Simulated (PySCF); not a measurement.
C7H17NSi

```xyz
26

C     2.6011    1.7742    0.9894
C     2.2856    0.7976    0.1535
Si    1.4786   -0.8305    0.6465
C    -0.1711   -1.1374   -0.2699
C    -0.7447   -2.4893    0.1542
C    -1.2300   -0.0310   -0.1501
C    -1.4564    0.4385    1.2835
C    -0.8682    1.1699   -1.0306
N    -0.7111    0.7637   -2.4196
H     2.3892    1.7042    2.0446
H     3.0832    2.6867    0.6699
H     2.5277    0.9238   -0.8955
H     2.3990   -1.9146    0.2618
H     1.3027   -0.8686    2.1055
H     0.0600   -1.2046   -1.3388
H    -1.6481   -2.7231   -0.4086
H    -0.0218   -3.2822   -0.0224
H    -0.9951   -2.4988    1.2127
H    -2.1774   -0.4404   -0.5298
H    -2.3166    1.1043    1.3355
H    -0.5849    0.9780    1.6476
H    -1.6416   -0.4060    1.9413
H    -1.6393    1.9493   -0.8973
H     0.0860    1.5871   -0.6989
H    -1.5935    0.4159   -2.7826
H    -0.4343    1.5557   -2.9888
```

Geometry: GFN2-xTB.

Computed with PBE0/pcSseg-1, SCF density, gas phase, non-relativistic (PySCF 2.14.0).

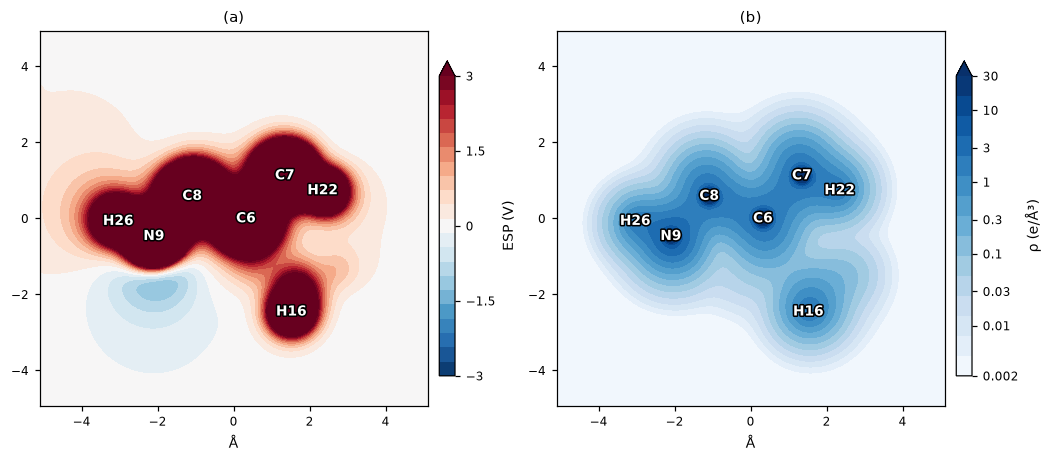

Figure 1. (a) molecular electrostatic potential; (b) electron density on the plane of atoms C7, C6 and C8.

Interpret the plot.

The plane passes through C, N and H nuclei.
C–N (1.46 Å): ρ at the midpoint is about 1.9 e/Å³.
N–H (1.01 Å): ρ is about 2.8 e/Å³ halfway.
C–C (1.53 Å): the density is about 1.6 e/Å³ at the midpoint.
C–H (1.09 Å): ρ is about 2 e/Å³ halfway.
In this plane, outside the dense part of the molecule, the potential is most negative (−1.3 V) near N9.

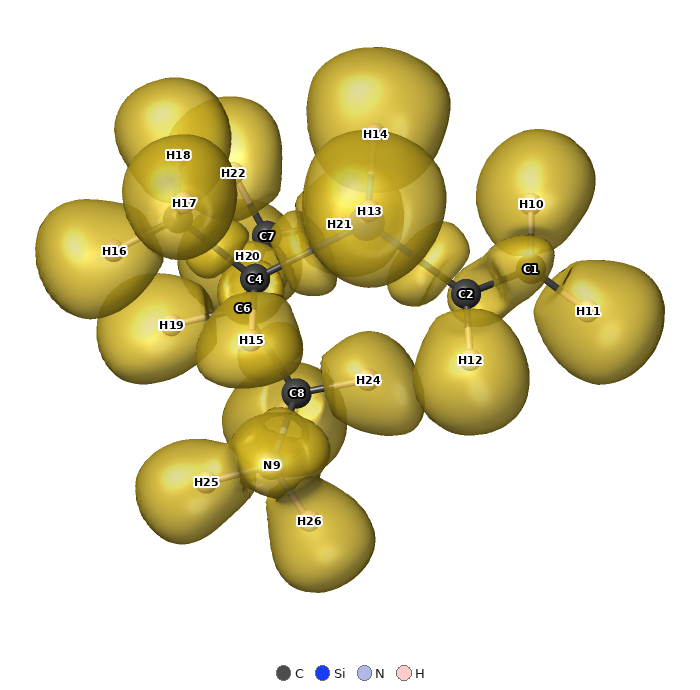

Figure 2. Isosurface of the electron localisation function at 0.75 (yellow), seen at a tilt. Core shells and regions of very low density are left out.

What do the ELF domains correspond to?

At this value the surface marks out five regions between bonded C–C atoms (shared pairs), two regions between bonded C–Si atoms (shared pairs), 15 regions around hydrogen nuclei and one joined region spread over several atoms (H, N), in which their bonds and any lone pairs are merged.


C–C (1.32 Å): the ELF peaks at about 0.90 between the atoms (a short, multiple covalent bond). C–N (1.46 Å): the ELF peaks at about 0.95 between the atoms: localised, covalent bonding.

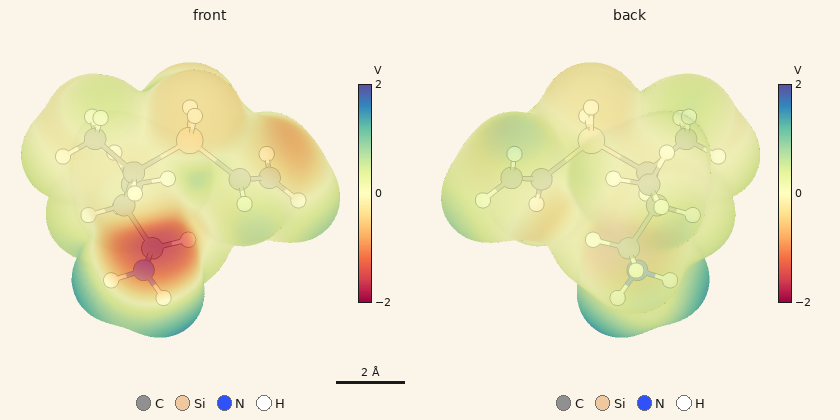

Figure 3. The electrostatic potential painted on the density surface at 0.002 e/bohr³, seen from the front and from behind; red is negative and blue positive.

Where is the surface potential most negative and most positive?

The most negative region (about −1.5 V) lies over N9, the most positive (about +1.3 V) over H25 and H26. N9 is a likely acceptor of a hydrogen bond.

What dipole moment does the calculation give?

Its dipole moment is 2.07 D.

The PBE0/pcSseg-1 NMR shielding run behind this (26 atoms in its input) took 2 min (wall time) on one thread of Arm Neoverse N1, with a peak memory of 1.1 GiB. The host was shared, so the time is rough.
